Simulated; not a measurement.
# FH5O3W: molecular dynamics

The plan is to follow the molecule's vibrations and see whether its bonds hold. The start is relaxed first. Runs: 100 steps of 0.25 fs at constant energy, with velocities drawn for 700 K; 100 steps of 0.25 fs at constant energy, with velocities drawn for 300 K; 100 steps of 0.5 fs at constant energy, with velocities drawn for 200 K.

All numbers below are computed with an electronic-structure code (RKS PBE/def2-SVP).

### Step 1. Starting point

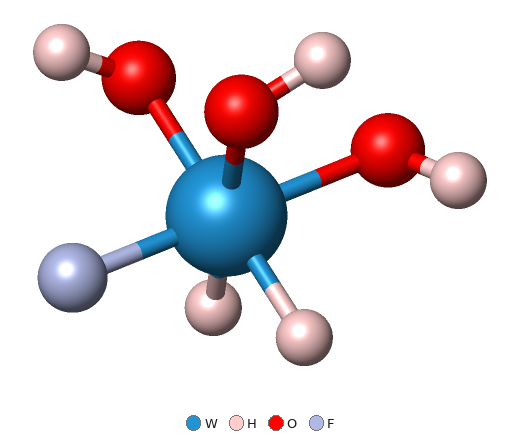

The starting structure, seen from a chosen angle (tungsten blue, hydrogen pink, oxygen red, fluorine light blue).

As a file:

```xyz
10

W     0.0000    0.0000    0.0000
H     0.0000    0.0000    1.7200
O     1.9400    0.0000    0.0000
H     2.2771   -0.9519   -0.0197
F     0.0000    1.8500    0.0000
H    -1.7200    0.0000    0.0000
O     0.0000   -1.9400    0.0000
H     0.3816   -2.2771    0.8723
O     0.0000    0.0000   -1.9400
H     0.5278    0.7924   -2.2771
```

### Step 2. Preparing the start

File input.yaml:

```yaml
crystal:
  periodic: [false, false, false]
  atoms:
    - { symbol: W, position_ang: [0.0, 0.0, 0.0] }
    - { symbol: H, position_ang: [0.0, 0.0, 1.72] }
    - { symbol: O, position_ang: [1.94, 0.0, 0.0] }
    - { symbol: H, position_ang: [2.2771, -0.9519, -0.0197] }
    - { symbol: F, position_ang: [0.0, 1.85, 0.0] }
    - { symbol: H, position_ang: [-1.72, 0.0, 0.0] }
    - { symbol: O, position_ang: [0.0, -1.94, 0.0] }
    - { symbol: H, position_ang: [0.3816, -2.2771, 0.8723] }
    - { symbol: O, position_ang: [0.0, 0.0, -1.94] }
    - { symbol: H, position_ang: [0.5278, 0.7924, -2.2771] }
basis:
  gaussian: { orbitals: def2-SVP }
hamiltonian:
  xc: pbe
relax:
  f_tol: 0.02
  max_steps: 40
output:
  orbitals: {}
```

Run with:

```
> dft run input.yaml --threads 2 --pin off --max-ram 3072MiB --backend cpu --events-out ev --progress --plain --runs-dir out
```

What it wrote (excerpt; [...] marks lines left out):

```text
Warning: RAYON_NUM_THREADS=2 ignored (pool sized by the plan → 2); use --threads N
[...]
Functional definition: PBE
[...]
1174 factors; their error is unknown
[...]
mean field -10751.48955943 eV, -395.1099536877 hartree, gradient 2.4e-5 eV, S^2 0.000000; 0 other end points of the search recorded, 0 dependent functions left out
[...]
reference -10751.48963081 eV, -395.1099563109 hartree; 26, 26 occupied and 87, 87 virtual orbitals, 1174 factors
relax step   1: F+E_penalty+E_count = -10751.48955943 eV  Δ(F+E_penalty+E_count) = +0.000e0 eV  max|allowed force component| = 2.870e0 eV/Å  Δτ_max = 0.0000 Å  (32 SCF iters, accepted)
[...]
relax step   5: F+E_penalty+E_count = -10753.05133379 eV  Δ(F+E_penalty+E_count) = -2.218e-1 eV  max|allowed force component| = 6.531e-1 eV/Å  Δτ_max = 0.1962 Å  (39 SCF iters, accepted)
[...]
relax step   9: F+E_penalty+E_count = -10753.62938296 eV  Δ(F+E_penalty+E_count) = -1.051e-1 eV  max|allowed force component| = 1.657e0 eV/Å  Δτ_max = 0.1949 Å  (38 SCF iters, accepted)
[...]
relax step  13: F+E_penalty+E_count = -10753.74658682 eV  Δ(F+E_penalty+E_count) = +7.743e-2 eV  max|allowed force component| = 1.589e0 eV/Å  Δτ_max = 0.2000 Å  (37 SCF iters, rejected (line search))
[...]
relax step  16: F+E_penalty+E_count = -10753.85299760 eV  Δ(F+E_penalty+E_count) = -8.732e-4 eV  max|allowed force component| = 2.912e-2 eV/Å  Δτ_max = 0.0094 Å  (33 SCF iters, accepted)
[...]
relax step  17: F+E_penalty+E_count = -10753.85318013 eV  Δ(F+E_penalty+E_count) = -1.825e-4 eV  max|allowed force component| = 1.626e-2 eV/Å  Δτ_max = 0.0098 Å  (34 SCF iters, accepted)
1174 factors; their error is unknown
[...]
mean field -10753.85318013 eV, -395.1968151464 hartree, gradient 2.4e-5 eV, S^2 0.000000; 1 other end points of the search recorded, 0 dependent functions left out
[...]
reference -10753.85325206 eV, -395.1968177895 hartree; 26, 26 occupied and 87, 87 virtual orbitals, 1174 factors
Total energy: -10753.85325206 eV, -395.1968177895 hartree
Atom 0 at     0.491869    -0.157008    -0.236192 Å, force    -0.016264    -0.003194    -0.010406 eV/Å
Atom 1 at     0.223516     0.031125     1.439350 Å, force    -0.002817     0.007604     0.004457 eV/Å
Atom 2 at     2.299965    -0.301828     0.378131 Å, force     0.008050    -0.000267     0.003434 eV/Å
Atom 3 at     2.730407    -0.119518     1.232485 Å, force    -0.000273    -0.001599    -0.001775 eV/Å
Atom 4 at     0.573518     1.735563    -0.151416 Å, force     0.001711    -0.006134     0.003387 eV/Å
Atom 5 at    -1.145012     0.116527     0.167433 Å, force     0.004113     0.001780     0.006348 eV/Å
Atom 6 at     0.061220    -1.968597    -0.068290 Å, force    -0.000301     0.009268     0.000617 eV/Å
Atom 7 at    -0.715054    -2.551878    -0.025268 Å, force     0.004527    -0.004021    -0.004957 eV/Å
Atom 8 at    -0.187276     0.075343    -2.022753 Å, force     0.001684    -0.005138     0.003011 eV/Å
Atom 9 at    -0.926654     0.613671    -2.357980 Å, force    -0.000430     0.001702    -0.004115 eV/Å
Dipole moment:    -0.191652    -0.413244    -0.001688 e Å
```

Run time: 23 s. Hardware: 2 threads of Intel Xeon 6975P-C (Granite Rapids), shared host; peak memory 0.17 GiB.

The steps of the relaxation:

```tsv
step	energy from step 1 (eV)	largest force component (eV/Å)
1	0.0000	2.8701
2	-0.7150	1.2712
3	-1.0405	1.5354
4	-1.3400	1.4895
5	-1.5618	0.6531
6	-1.7345	1.1303
7	-1.9165	1.2446
8	-2.0347	1.0426
9	-2.1398	1.6573
10	-2.2280	0.7948
11	-2.2892	0.9522
12	-2.3345	0.3663
13x	-2.2570	1.5889
14	-2.3572	0.1472
15	-2.3626	0.0728
16	-2.3634	0.0291
17	-2.3636	0.0163
```

Step 1 is the start. 1 step was tried and not accepted (13; marked x where the table lists them).

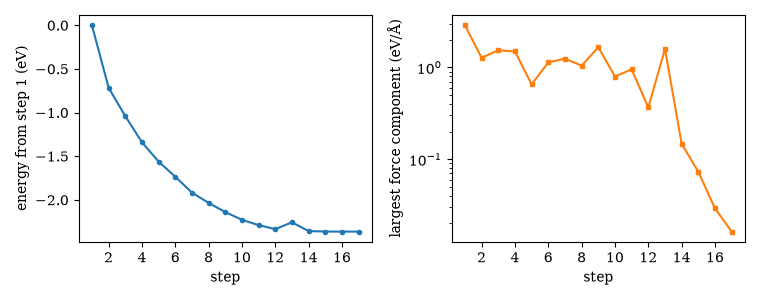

Energy and largest force along the relaxation.

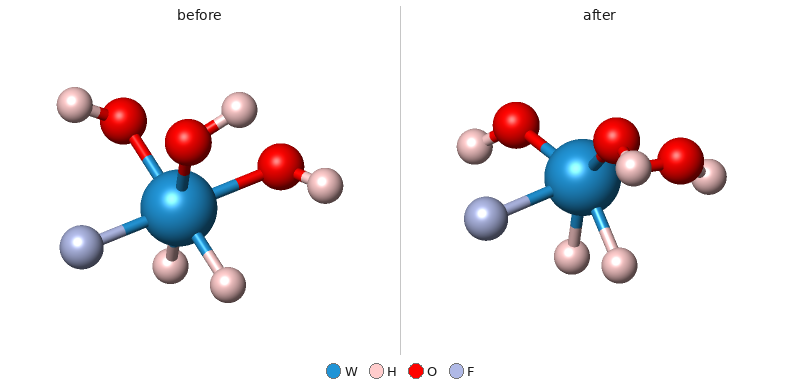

Before and after, at one scale.

After: Bond lengths: W1–H2 1.707 Å, W1–O3 1.915 Å, O3–H4 0.974 Å, W1–F5 1.896 Å, W1–H6 1.708 Å, W1–O7 1.870 Å, O7–H8 0.972 Å, W1–O9 1.925 Å, O9–H10 0.974 Å. Angles (14 of 18 angles, heavy atoms first): O3–W1–F5 91.2°, O3–W1–O7 96.6°, O3–W1–O9 129.8°, F5–W1–O7 166.7°, F5–W1–O9 86.3°, O7–W1–O9 96.8°, H2–W1–O3 80.9°, H2–W1–F5 81.5°, H2–W1–O7 89.0°, H2–W1–O9 147.3°, O3–W1–H6 147.3°, F5–W1–H6 82.6°, H6–W1–O7 85.0°, H6–W1–O9 82.1°.

### Step 3. Run 1

100 steps of 0.25 fs at constant energy, with velocities drawn for 700 K, from the relaxed start.

File input.yaml:

```yaml
crystal:
  periodic: [false, false, false]
  atoms:
    - { symbol: W, position_ang: [0.491869, -0.157008, -0.236192] }
    - { symbol: H, position_ang: [0.223516, 0.031125, 1.43935] }
    - { symbol: O, position_ang: [2.299965, -0.301828, 0.378131] }
    - { symbol: H, position_ang: [2.730407, -0.119518, 1.232485] }
    - { symbol: F, position_ang: [0.573518, 1.735563, -0.151416] }
    - { symbol: H, position_ang: [-1.145012, 0.116527, 0.167433] }
    - { symbol: O, position_ang: [0.06122, -1.968597, -0.06829] }
    - { symbol: H, position_ang: [-0.715054, -2.551878, -0.025268] }
    - { symbol: O, position_ang: [-0.187276, 0.075343, -2.022753] }
    - { symbol: H, position_ang: [-0.926654, 0.613671, -2.35798] }
basis:
  gaussian: { orbitals: def2-SVP }
hamiltonian:
  xc: pbe
md:
  timestep: 0.25
  n_steps: 100
  ensemble: nve
  temperature: 700.0
  initial_velocities: maxwell_boltzmann
  seed: 694593
```

Run with:

```
> dft run input.yaml --threads 2 --pin off --max-ram 3072MiB --backend cpu --events-out ev --progress --plain --runs-dir out
```

What it wrote (excerpt; [...] marks lines left out):

```text
Warning: RAYON_NUM_THREADS=2 ignored (pool sized by the plan → 2); use --threads N
[...]
[... 1 set-up line as earlier in the session ...]
[...]
1174 factors; their error is unknown
[...]
mean field -10753.85319027 eV, -395.1968155189 hartree, gradient 5.8e-5 eV, S^2 0.000000; 0 other end points of the search recorded, 0 dependent functions left out
[...]
reference -10753.85326192 eV, -395.1968181520 hartree; 26, 26 occupied and 87, 87 virtual orbitals, 1174 factors
md step     0: t =     0.00 fs  T =   700.0 K  F+E_penalty+E_count = -10753.85319027 eV  E_kin = 0.723856 eV  conserved = -10753.12933428 eV  (32 SCF iters)
[...]
md step    12: t =     3.00 fs  T =   557.6 K  F+E_penalty+E_count = -10753.70571224 eV  E_kin = 0.576654 eV  conserved = -10753.12905852 eV  (33 SCF iters)
[...]
md step    24: t =     6.00 fs  T =   470.0 K  F+E_penalty+E_count = -10753.61523870 eV  E_kin = 0.486066 eV  conserved = -10753.12917291 eV  (34 SCF iters)
[...]
md step    36: t =     9.00 fs  T =   357.9 K  F+E_penalty+E_count = -10753.49921721 eV  E_kin = 0.370047 eV  conserved = -10753.12916975 eV  (34 SCF iters)
[...]
md step    48: t =    12.00 fs  T =   244.1 K  F+E_penalty+E_count = -10753.38141360 eV  E_kin = 0.252408 eV  conserved = -10753.12900552 eV  (37 SCF iters)
md step    49: t =    12.25 fs  T =   244.8 K  F+E_penalty+E_count = -10753.38212239 eV  E_kin = 0.253105 eV  conserved = -10753.12901738 eV  (37 SCF iters)
```

### Step 4. The log goes on: dynamics from the start

Output, continued (excerpt; [...] marks lines left out):

```text
md step    50: t =    12.50 fs  T =   247.2 K  F+E_penalty+E_count = -10753.38463805 eV  E_kin = 0.255604 eV  conserved = -10753.12903380 eV  (37 SCF iters)
[...]
md step    62: t =    15.50 fs  T =   326.2 K  F+E_penalty+E_count = -10753.46639560 eV  E_kin = 0.337285 eV  conserved = -10753.12911026 eV  (34 SCF iters)
[...]
md step    74: t =    18.50 fs  T =   376.6 K  F+E_penalty+E_count = -10753.51871544 eV  E_kin = 0.389475 eV  conserved = -10753.12924014 eV  (33 SCF iters)
[...]
md step    86: t =    21.50 fs  T =   340.6 K  F+E_penalty+E_count = -10753.48129602 eV  E_kin = 0.352234 eV  conserved = -10753.12906209 eV  (34 SCF iters)
[...]
md step    98: t =    24.50 fs  T =   398.5 K  F+E_penalty+E_count = -10753.54128367 eV  E_kin = 0.412100 eV  conserved = -10753.12918379 eV  (34 SCF iters)
[...]
Atom 0 at     0.485698    -0.151439    -0.243702 Å, force    -0.744940     0.352899     0.330588 eV/Å
Atom 1 at    -0.046161    -0.029170     1.360876 Å, force     0.549566    -0.171394     0.139447 eV/Å
Atom 2 at     2.284305    -0.191705     0.438103 Å, force    -0.415579    -0.907113    -0.542646 eV/Å
Atom 3 at     2.643197    -0.060587     1.315751 Å, force     0.405422     0.217691     0.741199 eV/Å
Atom 4 at     0.755271     1.719101    -0.082877 Å, force    -0.667375     0.175190    -0.414361 eV/Å
Atom 5 at    -1.176245     0.095069     0.103708 Å, force     0.159371     0.275746    -0.224368 eV/Å
Atom 6 at     0.060660    -1.994825    -0.086176 Å, force     0.889177     0.441816     0.155723 eV/Å
Atom 7 at    -0.457281    -2.497836    -0.719350 Å, force    -0.540483    -0.429146    -0.309522 eV/Å
Atom 8 at    -0.289426    -0.023282    -2.017131 Å, force     0.260399    -0.062584     0.082151 eV/Å
Atom 9 at    -1.217625     0.110902    -2.284259 Å, force     0.104443     0.106894     0.041789 eV/Å
Dipole moment:    -0.233434    -0.433966    -0.191125 e Å
```

Run time: 2 min. Hardware: 2 threads of Intel Xeon 6975P-C (Granite Rapids), shared host; peak memory 0.17 GiB.

### Step 5. Frames and traces

One step in 4; energies are changes from step 0:

```tsv
time (fs)	T (K)	potential energy change (meV/atom)	total energy change (meV/atom)
0.0	700	0.0	0.00
1.0	676	2.5	0.00
2.0	618	8.5	0.02
3.0	558	14.7	0.03
4.0	519	18.8	0.02
5.0	496	21.2	0.02
6.0	470	23.8	0.02
7.0	438	27.1	0.02
8.0	402	30.8	0.02
9.0	358	35.4	0.02
10.0	306	40.8	0.02
11.0	261	45.4	0.03
12.0	244	47.2	0.03
13.0	256	45.9	0.03
14.0	283	43.2	0.02
15.0	311	40.2	0.02
16.0	342	37.0	0.02
17.0	373	33.9	0.01
18.0	383	32.8	0.01
19.0	364	34.7	0.02
20.0	337	37.5	0.03
21.0	332	38.1	0.03
22.0	355	35.7	0.02
23.0	384	32.7	0.01
24.0	398	31.2	0.01
25.0	396	31.4	0.02
```

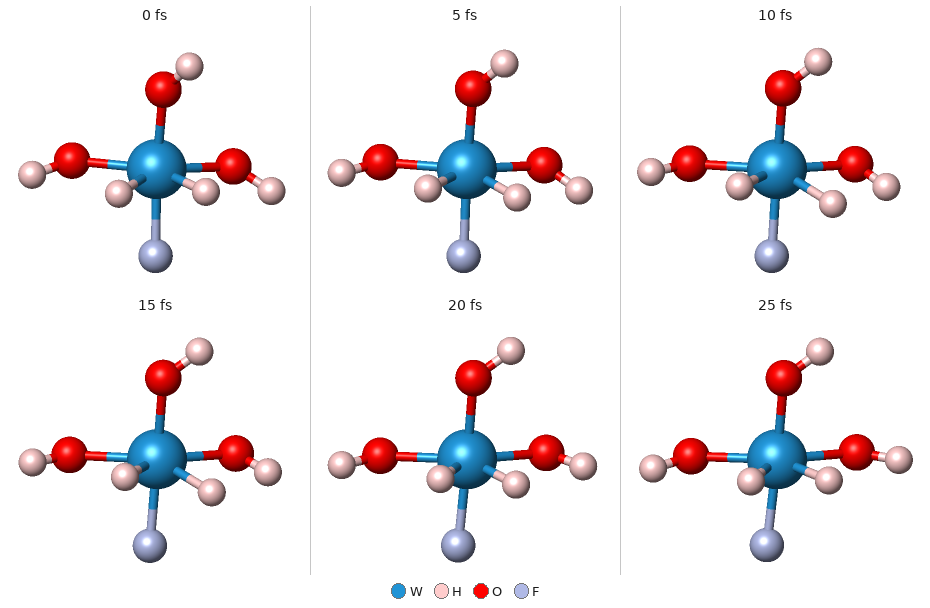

Six frames of the run, seen from a chosen angle. Sticks join atoms within a bonding distance in each frame.

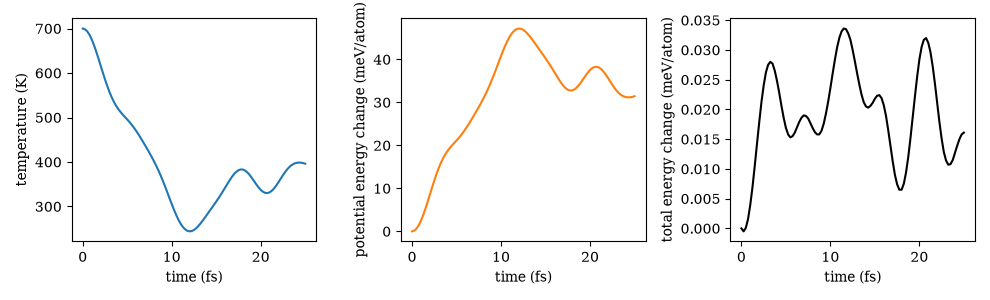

Traces against time; each panel has its own scale.

### Step 6. Positions and forces

Extended XYZ, with forces in eV/Å:

```xyz
10
time_fs=3.0 T=558 dE=0.1475
W     0.488   -0.156   -0.237    2.378   -0.545   -0.535
H     0.240   -0.041    1.440   -0.290    0.180    0.133
O     2.317   -0.281    0.386   -0.097   -0.041    0.784
H     2.719   -0.152    1.285   -0.331   -0.032   -0.808
F     0.596    1.736   -0.141    0.014   -0.050   -0.051
H    -1.063    0.209    0.074   -1.428    0.099    0.577
O     0.062   -1.979   -0.063   -0.678   -0.239   -0.220
H    -0.723   -2.578   -0.145    0.666    0.512    0.102
O    -0.191    0.059   -2.034   -0.828    0.498    0.149
H    -1.013    0.582   -2.214    0.594   -0.382   -0.131
10
time_fs=6.2 T=462 dE=0.2458
W     0.486   -0.156   -0.239    2.297   -0.412   -0.068
H     0.231   -0.102    1.451   -0.380    0.282   -0.002
O     2.333   -0.258    0.398   -1.303   -0.376   -0.883
H     2.684   -0.188    1.288    0.336    0.208    0.698
F     0.621    1.736   -0.129    0.059   -0.141   -0.119
H    -1.094    0.315    0.024   -0.707   -0.249    0.513
O     0.059   -1.991   -0.059    0.371    0.810   -0.230
H    -0.684   -2.569   -0.267   -0.339   -0.272   -0.022
O    -0.200    0.045   -2.045   -0.452    0.236    0.597
H    -1.059    0.517   -2.075    0.118   -0.084   -0.483
10
time_fs=9.5 T=332 dE=0.3807
W     0.484   -0.155   -0.241    1.038    0.192    0.760
H     0.185   -0.135    1.461   -0.243    0.290   -0.264
O     2.343   -0.238    0.406   -1.243   -0.441   -0.015
H     2.671   -0.206    1.332   -0.081    0.156   -0.356
F     0.646    1.735   -0.118    0.039   -0.219   -0.179
H    -1.191    0.395    0.023    0.683   -0.738    0.160
O     0.058   -1.999   -0.056   -0.073    0.478   -0.521
H    -0.661   -2.574   -0.388    0.184    0.161    0.184
O    -0.212    0.032   -2.052   -0.029    0.013    0.805
H    -1.092    0.443   -1.981   -0.275    0.108   -0.575
10
time_fs=12.5 T=247 dE=0.4686
W     0.484   -0.155   -0.242    0.527    0.457    1.027
H     0.122   -0.140    1.449   -0.055    0.242   -0.316
O     2.344   -0.222    0.413   -1.224   -0.539    0.262
H     2.656   -0.208    1.352   -0.167    0.160   -0.658
F     0.669    1.734   -0.109   -0.054   -0.237   -0.221
H    -1.230    0.406    0.039    1.051   -0.801   -0.035
O     0.057   -2.003   -0.056   -0.256    0.274   -0.735
H    -0.630   -2.569   -0.485    0.414    0.360    0.378
O    -0.224    0.020   -2.054   -0.600    0.226    0.925
H    -1.139    0.380   -1.946    0.364   -0.143   -0.627
10
time_fs=15.5 T=326 dE=0.3868
W     0.483   -0.154   -0.242    0.739    0.358    0.715
H     0.053   -0.125    1.411    0.104    0.160   -0.092
O     2.339   -0.209    0.420   -1.584   -0.647   -1.050
H     2.633   -0.196    1.332    0.371    0.195    0.813
F     0.692    1.731   -0.100   -0.194   -0.197   -0.259
H    -1.184    0.351    0.052    0.596   -0.517   -0.065
O     0.055   -2.006   -0.060    0.622    0.953   -0.159
H    -0.573   -2.542   -0.555   -0.443   -0.378   -0.190
O    -0.238    0.010   -2.051   -0.136    0.021    0.857
H    -1.164    0.309   -1.964   -0.075    0.052   -0.570
10
time_fs=18.8 T=371 dE=0.3403
W     0.483   -0.153   -0.243    1.791   -0.045   -0.071
H    -0.012   -0.093    1.364    0.255    0.045    0.303
O     2.324   -0.199    0.424   -0.715   -0.693    0.560
H     2.634   -0.164    1.358   -0.030    0.162   -0.510
F     0.716    1.727   -0.093   -0.401   -0.061   -0.300
H    -1.087    0.245    0.063   -0.939    0.132    0.096
O     0.056   -2.003   -0.065    0.057    0.232   -0.621
H    -0.538   -2.535   -0.639    0.140    0.149    0.336
O    -0.254   -0.002   -2.043   -0.017   -0.021    0.674
H    -1.197    0.236   -2.039   -0.140    0.100   -0.468
10
time_fs=22.0 T=355 dE=0.3573
W     0.484   -0.152   -0.243    1.511   -0.049   -0.302
H    -0.050   -0.056    1.345    0.441   -0.075    0.407
O     2.304   -0.193    0.430   -0.289   -0.735    0.626
H     2.637   -0.117    1.350    0.002    0.117   -0.391
F     0.738    1.723   -0.087   -0.585    0.076   -0.354
H    -1.077    0.149    0.082   -1.388    0.422    0.077
O     0.058   -1.999   -0.075    0.184    0.039   -0.564
H    -0.498   -2.520   -0.694    0.079    0.135    0.357
O    -0.271   -0.013   -2.030   -0.672    0.112    0.288
H    -1.234    0.172   -2.159    0.717   -0.042   -0.145
10
time_fs=25.0 T=396 dE=0.3144
W     0.486   -0.151   -0.244   -0.745    0.353    0.331
H    -0.046   -0.029    1.361    0.550   -0.171    0.139
O     2.284   -0.192    0.438   -0.416   -0.907   -0.543
H     2.643   -0.061    1.316    0.405    0.218    0.741
F     0.755    1.719   -0.083   -0.667    0.175   -0.414
H    -1.176    0.095    0.104    0.159    0.276   -0.224
O     0.061   -1.995   -0.086    0.889    0.442    0.156
H    -0.457   -2.498   -0.719   -0.540   -0.429   -0.309
O    -0.289   -0.023   -2.017    0.260   -0.063    0.082
H    -1.218    0.111   -2.284    0.104    0.107    0.042
```

On run 1: The temperature starts at 700 K and averages 345 K in the second half, where it ranges from 247 to 399 K. About half is expected from a start at a minimum: kinetic energy passes into potential energy until both shares match. The total energy strays from its start by at most 0.03 meV/atom, under 0.1 % of the mean kinetic energy, which is good for a step of 0.25 fs. The bonds all hold.

### Step 7. Run 2

100 steps of 0.25 fs at constant energy, with velocities drawn for 300 K, from the relaxed start. H is given a mass of 2.014 u.

Changes to input.yaml since step 3:

```diff
@@ -21,4 +21,5 @@
   ensemble: nve
-  temperature: 700.0
+  temperature: 300.0
   initial_velocities: maxwell_boltzmann
-  seed: 694593
+  seed: 50264
+  masses: [{ species: H, mass: 2.014 }]
```

Run with:

```
> dft run input.yaml --threads 2 --pin off --max-ram 3072MiB --backend cpu --events-out ev --progress --plain --runs-dir out
```

What it wrote (excerpt; [...] marks lines left out):

```text
Warning: RAYON_NUM_THREADS=2 ignored (pool sized by the plan → 2); use --threads N
[...]
[... 1 set-up line as earlier in the session ...]
[...]
1174 factors; their error is unknown
[...]
mean field -10753.85319027 eV, -395.1968155189 hartree, gradient 5.8e-5 eV, S^2 0.000000; 0 other end points of the search recorded, 0 dependent functions left out
[...]
reference -10753.85326192 eV, -395.1968181520 hartree; 26, 26 occupied and 87, 87 virtual orbitals, 1174 factors
md step     0: t =     0.00 fs  T =   300.0 K  F+E_penalty+E_count = -10753.85319027 eV  E_kin = 0.310224 eV  conserved = -10753.54296627 eV  (32 SCF iters)
[...]
md step    12: t =     3.00 fs  T =   191.1 K  F+E_penalty+E_count = -10753.74018708 eV  E_kin = 0.197617 eV  conserved = -10753.54256987 eV  (34 SCF iters)
[...]
md step    24: t =     6.00 fs  T =   224.6 K  F+E_penalty+E_count = -10753.77515813 eV  E_kin = 0.232253 eV  conserved = -10753.54290471 eV  (36 SCF iters)
[...]
md step    36: t =     9.00 fs  T =   113.0 K  F+E_penalty+E_count = -10753.65943048 eV  E_kin = 0.116841 eV  conserved = -10753.54258928 eV  (33 SCF iters)
[...]
md step    48: t =    12.00 fs  T =   175.0 K  F+E_penalty+E_count = -10753.72387400 eV  E_kin = 0.180954 eV  conserved = -10753.54291971 eV  (36 SCF iters)
md step    49: t =    12.25 fs  T =   174.8 K  F+E_penalty+E_count = -10753.72369004 eV  E_kin = 0.180759 eV  conserved = -10753.54293106 eV  (35 SCF iters)
```

(Continued in part 2 of 2.)
